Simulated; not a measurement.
# Single-point calculation, with input and output: SiN2H5SCl

SiN2H5SCl, SMILES NS.N[Si]Cl, computed with r2SCAN/def2-SVPD, RKS, dispersion D3(BJ)-ATM.

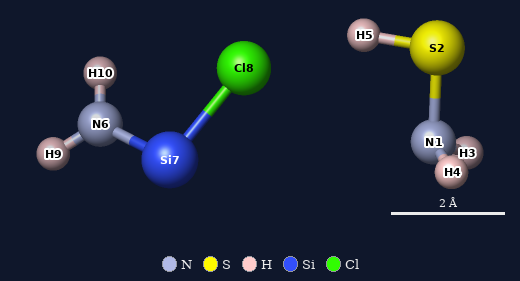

**Figure 1.** The input geometry (ball-and-stick view, seen at a tilt; atoms are numbered from 1 in the order of the input).

**Input file**
```yaml
crystal:
  periodic: [false, false, false]
  atoms:
    - {symbol: "N", position_ang: [-0.162760, -0.507400, -0.231700]}
    - {symbol: S, position_ang: [0.168270, 0.954370, 0.610330]}
    - {symbol: H, position_ang: [0.015040, -1.300690, 0.375430]}
    - {symbol: H, position_ang: [-1.135990, -0.524720, -0.519210]}
    - {symbol: H, position_ang: [1.115440, 1.378440, -0.234860]}
    - {symbol: "N", position_ang: [3.422710, 1.254290, -4.646450]}
    - {symbol: Si, position_ang: [1.769870, 1.021690, -4.320970]}
    - {symbol: Cl, position_ang: [1.731510, 1.821390, -2.374880]}
    - {symbol: H, position_ang: [3.823210, 0.976440, -5.529930]}
    - {symbol: H, position_ang: [4.098470, 1.665220, -4.018890]}
basis:
  gaussian:
    orbitals: def2-SVPD
hamiltonian:
  xc: r2scan
  dispersion: d3bjatm
```

Machine: 1 thread of Intel Xeon @ 2.70GHz, 189 GiB of memory available, shared host.

Command:
```bash
dft run job.yaml --threads 1 --pin off --max-ram 2610MiB --events-out events.jsonl --progress --plain --runs-dir runs
```

**Output**
```
Functional definition: r2SCAN
  name "r2SCAN"
  parameter k0 = 0.174
  parameter k1 = 0.065
  parameter a1 = 4.9479
  exchange = r2scan_x(k0 = k0, k1 = k1, a1 = a1)
  correlation = r2scan_c
1444 factors; their error is unknown
mean field evaluation 1: about -34271.7633 eV, gradient 7.2e1 eV
mean field evaluation 2: about -34228.1834 eV, gradient 1.4e2 eV
mean field evaluation 4: about -34282.1469 eV, gradient 1.1e1 eV
mean field evaluation 8: about -34282.4572 eV, gradient 9.1e-2 eV
mean field evaluation 16: about -34282.4078 eV, gradient 1.2e-4 eV
mean field -34282.40784614 eV, -1259.8552508948 hartree, gradient 4.7e-5 eV, S^2 0.000000; 0 other end points of the search recorded, 0 dependent functions left out
reference -34282.40786576 eV, -1259.8552516162 hartree; 33, 33 occupied and 125, 125 virtual orbitals, 1444 factors
Total energy: -34282.47540454 eV, -1259.8577336205 hartree
```

**Summary**

- outcome: converged
- total energy: −1259.857734 hartree
- SCF energy: −1259.855252 hartree
- dispersion energy: −0.002482 hartree
- basis functions: 158
- SCF solution under orbital rotations: stable
- wall time: 7.2 s
- peak memory: 0.24 GiB
